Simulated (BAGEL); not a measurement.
# C2H3BO2 (SMILES C#CB(O)O) at HF/3-21G (density fitting with qzvpp-jkfit)

Aim: the vertical singlet–triplet gap of C2H3BO2 at HF/3-21G (density fitting with qzvpp-jkfit), from 2 runs. 

Program for the calculation: BAGEL 1.2.2.

4 further runs of the same task are left out: 4 that didn't finish.

## Step 1: Starting point

C2H3BO2 has 8 atoms, charge 0, and is taken as a singlet. SMILES: `C#CB(O)O`. The shape is that of a GFN2-xTB optimisation. This is one conformer, not always the lowest.

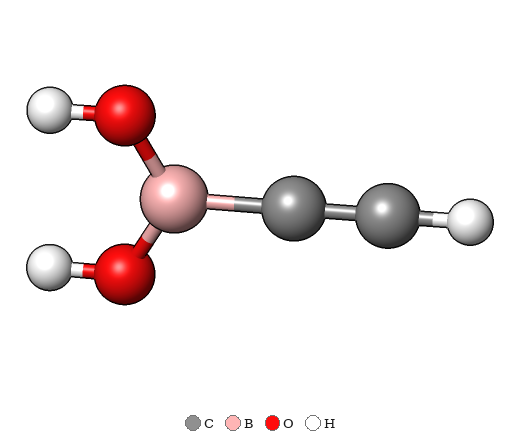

The structure, seen from a chosen angle (carbon grey, boron pink, oxygen red, hydrogen white).

## Step 2: A single-point energy at HF/3-21G (density fitting with qzvpp-jkfit)

Input file calc.json:

```json
{ "bagel": [

{
  "title": "molecule",
  "basis": "3-21g",
  "df_basis": "qzvpp-jkfit",
  "angstrom": "true",
  "geometry": [
    { "atom": "C", "xyz": [      -0.734730,       1.512000,       1.543880 ] },
    { "atom": "C", "xyz": [      -0.346440,       0.717740,       0.730450 ] },
    { "atom": "B", "xyz": [       0.146010,      -0.297350,      -0.305140 ] },
    { "atom": "O", "xyz": [       0.575010,       0.175250,      -1.501470 ] },
    { "atom": "O", "xyz": [       0.124000,      -1.609550,       0.036390 ] },
    { "atom": "H", "xyz": [      -1.075860,       2.206700,       2.255580 ] },
    { "atom": "H", "xyz": [       0.879890,      -0.468420,      -2.141120 ] },
    { "atom": "H", "xyz": [       0.432130,      -2.236370,      -0.618570 ] }
  ]
},

{ "title": "hf" },

{ "title": "print", "file": "orbitals.molden", "orbitals": "true" }

]}
```

Started as:

```console
$ BAGEL_NUM_THREADS=1 BAGEL calc.json > calc.out
```

Standard output:

```text
* using 1 threads per process

  ===============================================================
  ===============================================================

  *** Geometry ***

  { "atom" : "C", "xyz" : [     -1.388438,      2.857266,      2.917510 ] },
  { "atom" : "C", "xyz" : [     -0.654677,      1.356332,      1.380350 ] },
  { "atom" : "B", "xyz" : [      0.275919,     -0.561910,     -0.576631 ] },
  { "atom" : "O", "xyz" : [      1.086611,      0.331175,     -2.837367 ] },
  { "atom" : "O", "xyz" : [      0.234326,     -3.041609,      0.068767 ] },
  { "atom" : "H", "xyz" : [     -2.033081,      4.170059,      4.262428 ] },
  { "atom" : "H", "xyz" : [      1.662751,     -0.885186,     -4.046130 ] },
  { "atom" : "H", "xyz" : [      0.816607,     -4.226127,     -1.168928 ] },

  Number of auxiliary basis functions:      433

  Since a DF basis is specified, we compute 2- and 3-index integrals:
    o Being stored without compression. Storage requirement is 0.009 GB

  Number of basis functions:       51
  Number of electrons      :       36

    * METHOD: MOLECULE                             0.13

  *** RHF ***

  === Nuclear Repulsion ===
   137.6336303512

      * DIIS with orbital gradients will be used.

  === RHF iteration (3-21g) ===
      0       -250.38583019          0.03010364           0.03
      1       -250.52604669          0.01520392           0.03
      2       -250.56120223          0.00185660           0.03
      3       -250.56218768          0.00040860           0.03
      4       -250.56223201          0.00016455           0.03
      5       -250.56223991          0.00007127           0.03
      6       -250.56224237          0.00003790           0.03
      7       -250.56224391          0.00001499           0.03
      8       -250.56224414          0.00000554           0.03
      9       -250.56224416          0.00000223           0.03
     10       -250.56224416          0.00000053           0.03
     11       -250.56224416          0.00000031           0.03
     12       -250.56224416          0.00000008           0.03
     13       -250.56224416          0.00000002           0.03
     14       -250.56224416          0.00000001           0.03
     15       -250.56224416          0.00000001           0.03
    * SCF iteration converged.

    * Permanent dipole moment:
           (   -0.373514,     0.779661,     0.793617) a.u.

    * METHOD: HF                                   0.58

    * METHOD: PRINT                                0.01

  ===============================================================
```

It took 0.89 s on 1 thread of Arm Neoverse V2, shared host.

## Step 3: The triplet

Input file hf.json:

```json
{ "bagel" : [

{
  "title" : "molecule",
  "basis" : "3-21g",
  "df_basis" : "qzvpp-jkfit",
  "angstrom" : "true",
  "geometry" : [
    { "atom" : "C", "xyz" : [      -0.734730,       1.512000,       1.543880 ] },
    { "atom" : "C", "xyz" : [      -0.346440,       0.717740,       0.730450 ] },
    { "atom" : "B", "xyz" : [       0.146010,      -0.297350,      -0.305140 ] },
    { "atom" : "O", "xyz" : [       0.575010,       0.175250,      -1.501470 ] },
    { "atom" : "O", "xyz" : [       0.124000,      -1.609550,       0.036390 ] },
    { "atom" : "H", "xyz" : [      -1.075860,       2.206700,       2.255580 ] },
    { "atom" : "H", "xyz" : [       0.879890,      -0.468420,      -2.141120 ] },
    { "atom" : "H", "xyz" : [       0.432130,      -2.236370,      -0.618570 ] }
  ]
},

{ "title" : "uhf", "nopen" : 2 },

{ "title" : "print", "file" : "orbitals.molden", "orbitals" : "true" }

]}
```

Started as:

```console
$ BAGEL_NUM_THREADS=1 BAGEL hf.json > hf.out
```

Standard output:

```text
* using 1 threads per process

  ===============================================================
  ===============================================================

  *** Geometry ***

  { "atom" : "C", "xyz" : [     -1.388438,      2.857266,      2.917510 ] },
  { "atom" : "C", "xyz" : [     -0.654677,      1.356332,      1.380350 ] },
  { "atom" : "B", "xyz" : [      0.275919,     -0.561910,     -0.576631 ] },
  { "atom" : "O", "xyz" : [      1.086611,      0.331175,     -2.837367 ] },
  { "atom" : "O", "xyz" : [      0.234326,     -3.041609,      0.068767 ] },
  { "atom" : "H", "xyz" : [     -2.033081,      4.170059,      4.262428 ] },
  { "atom" : "H", "xyz" : [      1.662751,     -0.885186,     -4.046130 ] },
  { "atom" : "H", "xyz" : [      0.816607,     -4.226127,     -1.168928 ] },

  Number of auxiliary basis functions:      433

  Since a DF basis is specified, we compute 2- and 3-index integrals:
    o Being stored without compression. Storage requirement is 0.009 GB

  Number of basis functions:       51
  Number of electrons      :       36

    * METHOD: MOLECULE                             0.13

  *** Open-shell HF ***

  === Nuclear Repulsion ===
   137.6336303512

      * DIIS with orbital gradients will be used.

  === UHF iteration (3-21g) ===
      0       -250.19395024          0.05948641           0.05
      1       -250.33429934          0.03069361           0.06
      2       -250.36222145          0.01677757           0.06
      3       -250.37332438          0.00113819           0.05
      4       -250.37385894          0.00051479           0.06
      5       -250.37402292          0.00036702           0.06
      6       -250.37415296          0.00017512           0.06
      7       -250.37417255          0.00010718           0.06
      8       -250.37418448          0.00004051           0.06
      9       -250.37418671          0.00001523           0.05
     10       -250.37418701          0.00000580           0.06
     11       -250.37418704          0.00000476           0.06
     12       -250.37418706          0.00000494           0.05
     13       -250.37418705          0.00000468           0.06
     14       -250.37418701          0.00000293           0.06
     15       -250.37418701          0.00000128           0.05
     16       -250.37418701          0.00000048           0.06
     17       -250.37418701          0.00000026           0.06
     18       -250.37418701          0.00000016           0.05
     19       -250.37418701          0.00000009           0.06
     20       -250.37418701          0.00000007           0.06
     21       -250.37418701          0.00000007           0.05
     22       -250.37418701          0.00000007           0.05
     23       -250.37418701          0.00000006           0.06
     24       -250.37418701          0.00000005           0.05
     25       -250.37418701          0.00000005           0.06
     26       -250.37418701          0.00000005           0.06
     27       -250.37418701          0.00000005           0.06
     28       -250.37418701          0.00000004           0.06
     29       -250.37418701          0.00000003           0.06
     30       -250.37418701          0.00000003           0.06
     31       -250.37418701          0.00000003           0.06
     32       -250.37418701          0.00000003           0.06
     33       -250.37418701          0.00000003           0.06
     34       -250.37418701          0.00000003           0.06
     35       -250.37418701          0.00000002           0.06
     36       -250.37418701          0.00000001           0.06
     37       -250.37418701          0.00000001           0.06
    * SCF iteration converged.

    * S^2 (UHF) is 2.0157

    * Permanent dipole moment:
           (   -0.182888,     0.388122,     0.395078) a.u.

    * METHOD: UHF                                  2.23

    * METHOD: PRINT                                0.00

  ===============================================================
```

Run time: 2.5 s. Hardware: 1 thread of Arm Neoverse V2, shared host.

## Step 4: What came out

Level: HF/3-21G (density fitting with qzvpp-jkfit).

```
                                        quantity          value
                           singlet: total energy  -250.56224 Eh
                          singlet: dipole moment         2.98 D
                            singlet: HOMO energy      -10.63 eV
                            singlet: LUMO energy        4.14 eV
                          singlet: HOMO–LUMO gap       14.78 eV
                           triplet: total energy  -250.37419 Eh
                          triplet: dipole moment         1.48 D
                                   triplet: ⟨S²⟩          2.016
vertical energy of the triplet above the singlet       5.117 eV
```

What this shows: At this shape the triplet lies 5.12 eV (118 kcal/mol) above the singlet.
